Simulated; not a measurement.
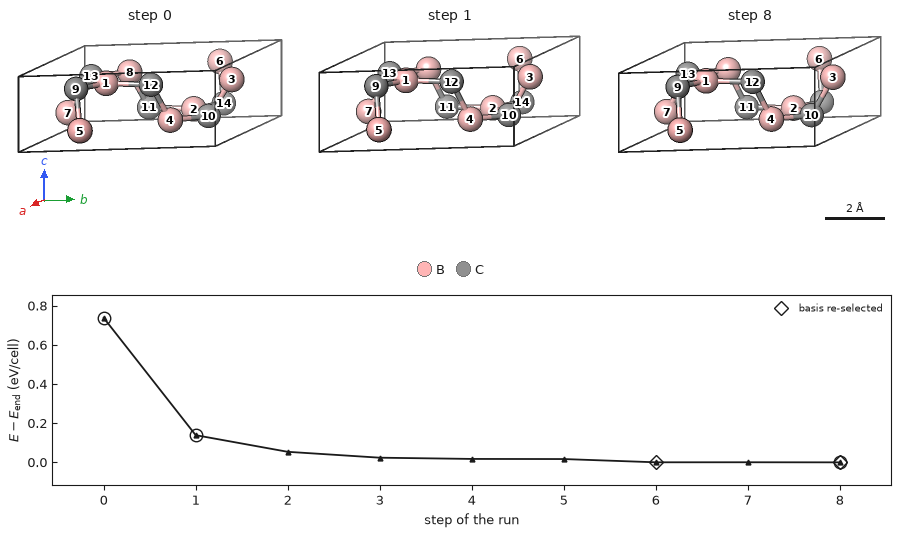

Frames of a relaxation of a crystal of B4C3 (a generated structure, set up in P6_3/m) (coarse preliminary run), marked on the history of the run. A ball-and-stick model of the cell of the calculation, seen slightly off an axis.

Level of theory: DFT PBE, scalar-relativistic, plane waves, PAW. Settings: plane-wave cutoff 420 eV; k-point mesh 3 × 3 × 6; occupations gaussian; smearing width 0.1 eV; no spin polarisation; cell and atoms relaxed; force threshold 0.04 eV/Å; at most 70 steps.

**Describe the path.**

The energy falls by 0.738 eV per cell of the calculation in 6 accepted moves (8 points after the start). Largest force component: 1.4 eV/Å at the start, 0.00065 eV/Å at the end. Pressure: 14.44 GPa at the start and 0.00 GPa at the end. The SCF was repeated twice at an unchanged geometry on a basis and grid sized afresh for the cell, which shifted the energy by 16.6 meV per cell of the calculation at most. The largest moves relative to the cell, 0.12 Å, are those of C9, C10, C11, C12, C13 and C14. C10 goes along [1 3 0]. Largest moves by element: C 0.12 Å, B 0.06 Å. The volume changes by +3.6 %, with a = b 6.848 → 6.827 Å (−0.3 %), c 2.623 → 2.733 Å (+4.2 %). Some distances before and after: B1–C12 1.560 → 1.607 Å, B3–C9 1.570 → 1.604 Å, B3–C10 1.564 → 1.580 Å. Among the angles between lasting bonds that change: B2–C10–B4 104.8° → 98.1°, B3–C10–B3 114.0° → 119.8°, C12–B4–C12 114.0° → 119.8°. The space group stays P6_3/m (No. 176). Energy changes below include the shifts from bases selected anew. From step 0 to 1: C atoms move most (0.06 Å), volume +2.8 %, energy −0.599 eV per cell of the calculation. From step 1 to 8: C atoms move most (0.07 Å), volume +0.8 %, energy −0.139 eV per cell of the calculation.

Run time: the PBE cell relaxation behind this (14 atoms in its input) took 30 s of wall time on one thread of Arm Neoverse V1, with a peak memory of 0.36 GiB. Command: `dft run input.yaml --threads 1 --pin off --max-ram 2560MiB --backend cpu --events-out ev --progress --plain --runs-dir out`. The host was shared with other jobs. The program was a development build.
